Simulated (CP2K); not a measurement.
# PM3 run of CH5NSi (SMILES C[Si]N)

Aim: the energy change on altering one bond length of CH5NSi at PM3, from 2 runs. 

Program for the calculation: CP2K 2026.2.

2 further runs of the same task are left out: 2 set aside as unsound or not needed. Runs told in other sessions of the task aren't counted.

## Step 1: The molecule

CH5NSi: 8 atoms, total charge 0, spin state singlet. As SMILES, `C[Si]N`. The coordinates come from a PBE0-D4/def2-TZVP relaxation. This is one conformer, not always the lowest.

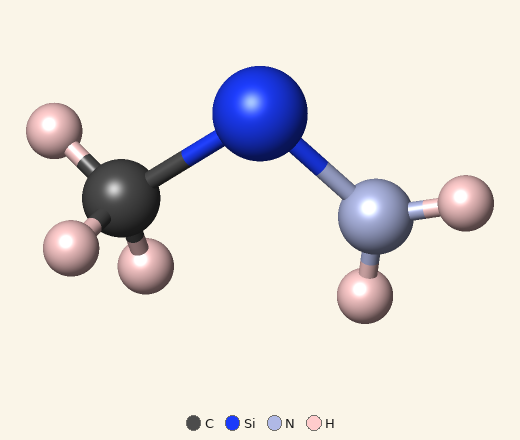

Viewed from a chosen angle; carbon dark grey, silicon blue, nitrogen light blue, hydrogen pink.

## Step 2: The energy at PM3

Input file gas.inp:

```
&global
  project gas
  run_type ENERGY
  print_level MEDIUM
&end global

&force_eval
  method Quickstep
  &dft
    charge 0
    multiplicity 1
    &qs
      method PM3
      eps_default 1.0E-10
      &se
        &coulomb
          cutoff [angstrom] 50
          rc_range [angstrom] 0
        &end coulomb
        &exchange
          cutoff [angstrom] 50
          rc_range [angstrom] 0
        &end exchange
      &end se
    &end qs
    &poisson
      periodic NONE
      poisson_solver ANALYTIC
    &end poisson
    &scf
      scf_guess ATOMIC
      eps_scf 1.0E-06
      max_scf 30
      &ot ON
        minimizer DIIS
        preconditioner FULL_SINGLE_INVERSE
      &end ot
      &outer_scf
        eps_scf 1.0E-06
        max_scf 5
      &end outer_scf
    &end scf
    &print
      &moments
        periodic F
        reference COM
        max_moment 1
      &end moments
      &mo_cubes
        nlumo 3
        nhomo -1
        write_cube F
      &end mo_cubes
      &hirshfeld OFF
      &end hirshfeld
    &end print
  &end dft
  &subsys
    &cell
      abc [angstrom] 11.1 11.3 10.6
      periodic NONE
    &end cell
    &coord
      C      4.780100     6.520850     4.804900
      Si     6.403900     6.349950     5.784700
      N      6.372300     4.661750     6.047700
      H      4.413700     5.594350     4.352700
      H      4.877600     7.279550     4.022900
      H      4.008700     6.891150     5.492900
      H      7.091300     4.194250     6.577100
      H      5.665300     4.020450     5.717300
    &end coord
  &end subsys
&end force_eval
```

Run with:

```
$ OMP_NUM_THREADS=1 cp2k.psmp -i gas.inp -o gas.out
```

Output:

```text
CP2K| version string:                                       CP2K version 2026.2
[...]
 GLOBAL| Method name                                                        CP2K
[...]
 GLOBAL| Run type                                                         ENERGY
[...]
                             - Atoms:                                          8
[...]
                             - Spherical basis functions:                     17
[...]
 Number of electrons:                                                         18
[...]
     1 OT DIIS     0.80E-01    0.0     0.33170390       -12.1203291968 -1.21E+01
[...]
    18 OT DIIS     0.80E-01    0.0     0.00000063       -15.8106440698 -4.57E-11
  *** SCF run converged in    18 steps ***
  Core-core repulsion energy [eV]:                            763.15646841953242
  Core Hamiltonian energy [eV]:                              -648.19883752145984
  Two-electron integral energy [eV]:                        -1090.37427140305249
  Electronic energy [eV]:                                   -1193.38597322298597
  Total energy [eV]:                                         -430.22950480345366
  Atomic reference energy [eV]:                               430.30616286362391
  Heat of formation [kcal/mol]:                                 1.76777700331822
[...]
 SE_DIPOLE| Moment [Debye]          1.29158234       2.91506867       0.21880304
 SE_DIPOLE| Derivative [a.u.]       0.00000000       0.00000000       0.00000000
 *** WARNING in qs_scf_post_se.F:140 :: Printing of MO cube files not ***
 *** implemented for Semi-Empirical method.                           ***
 ENERGY| Total FORCE_EVAL ( QS ) energy [hartree]            -15.810644069827209
[...]
```

It took 0.75 s on 1 thread of Arm Neoverse V1, shared host.

## Step 3: The distorted shape at the same level

Input file gas.inp:

```
&GLOBAL
  PROJECT gas
  RUN_TYPE ENERGY
  PRINT_LEVEL MEDIUM
&END GLOBAL

&FORCE_EVAL
  METHOD Quickstep
  &DFT
    CHARGE 0
    MULTIPLICITY 1
    &QS
      METHOD PM3
      EPS_DEFAULT 1.0E-10
      &SE
        &COULOMB
          CUTOFF [angstrom] 50
          RC_RANGE [angstrom] 0
        &END COULOMB
        &EXCHANGE
          CUTOFF [angstrom] 50
          RC_RANGE [angstrom] 0
        &END EXCHANGE
      &END SE
    &END QS
    &POISSON
      PERIODIC NONE
      POISSON_SOLVER ANALYTIC
    &END POISSON
    &SCF
      SCF_GUESS ATOMIC
      EPS_SCF 1.0E-06
      MAX_SCF 30
      &OT ON
        MINIMIZER DIIS
        PRECONDITIONER FULL_SINGLE_INVERSE
      &END OT
      &OUTER_SCF
        EPS_SCF 1.0E-06
        MAX_SCF 5
      &END OUTER_SCF
    &END SCF
    &PRINT
      &MOMENTS
        PERIODIC F
        REFERENCE COM
        MAX_MOMENT 1
      &END MOMENTS
      &MO_CUBES
        NLUMO 3
        NHOMO -1
        WRITE_CUBE F
      &END MO_CUBES
      &HIRSHFELD OFF
      &END HIRSHFELD
    &END PRINT
  &END DFT
  ! structure
  &SUBSYS
    ! vacuum box
    &CELL
      ABC [angstrom] 11.1 11.5 10.8
      PERIODIC NONE
    &END CELL
    &COORD
      C      4.780100     6.507042     5.022203
      Si     6.403900     6.336142     6.002003
      N      6.372300     4.647942     6.265003
      H      4.413700     5.580542     4.570002
      H      4.906851     7.493358     4.005598
      H      4.008700     6.877342     5.710202
      H      7.091300     4.180442     6.794402
      H      5.665300     4.006642     5.934602
    &END COORD
  &END SUBSYS
&END FORCE_EVAL
```

Run with:

```
$ OMP_NUM_THREADS=1 cp2k.psmp gas.inp > gas.out
```

Output:

```text
CP2K| version string:                                       CP2K version 2026.2
[...]
 GLOBAL| Method name                                                        CP2K
[...]
 GLOBAL| Run type                                                         ENERGY
[...]
                             - Atoms:                                          8
[...]
                             - Spherical basis functions:                     17
[...]
 Number of electrons:                                                         18
[...]
     1 OT DIIS     0.80E-01    0.0     0.31802099       -12.1584460429 -1.22E+01
[...]
    17 OT DIIS     0.80E-01    0.0     0.00000075       -15.7722888220 -2.34E-11
  *** SCF run converged in    17 steps ***
  Core-core repulsion energy [eV]:                            751.72554258179900
  Core Hamiltonian energy [eV]:                              -645.56193347961698
  Two-electron integral energy [eV]:                        -1070.69882906854627
  Electronic energy [eV]:                                   -1180.91134801389012
  Total energy [eV]:                                         -429.18580543209112
  Atomic reference energy [eV]:                               430.30616286362391
  Heat of formation [kcal/mol]:                                25.83605818567176
[...]
 SE_DIPOLE| Moment [Debye]          1.32271860       2.88543176       0.26333227
 SE_DIPOLE| Derivative [a.u.]       0.00000000       0.00000000       0.00000000
 *** WARNING in qs_scf_post_se.F:140 :: Printing of MO cube files not ***
 *** implemented for Semi-Empirical method.                           ***
 ENERGY| Total FORCE_EVAL ( QS ) energy [hartree]            -15.772288822006505
[...]
```

It took 0.83 s on 1 thread of Arm Neoverse V1, shared host.

## Step 4: What came out

Level: PM3.

| quantity | value |
| --- | --- |
| first shape: total energy | -15.81064 Eh |
| first shape: dipole moment | 3.20 D |
| first shape: heat of formation | 1.8 kcal/mol |
| distorted shape: total energy | -15.77229 Eh |
| distorted shape: dipole moment | 3.19 D |
| distorted shape: heat of formation | 25.8 kcal/mol |
| energy change with the C1–H5 bond stretched from 1.094 to 1.422 Å | 1.044 eV |

**Reading.** With the C1–H5 bond stretched from 1.094 to 1.422 Å the energy rises by 1.04 eV (101 kJ/mol). The first shape isn't relaxed at this level, so the change isn't measured from a minimum.
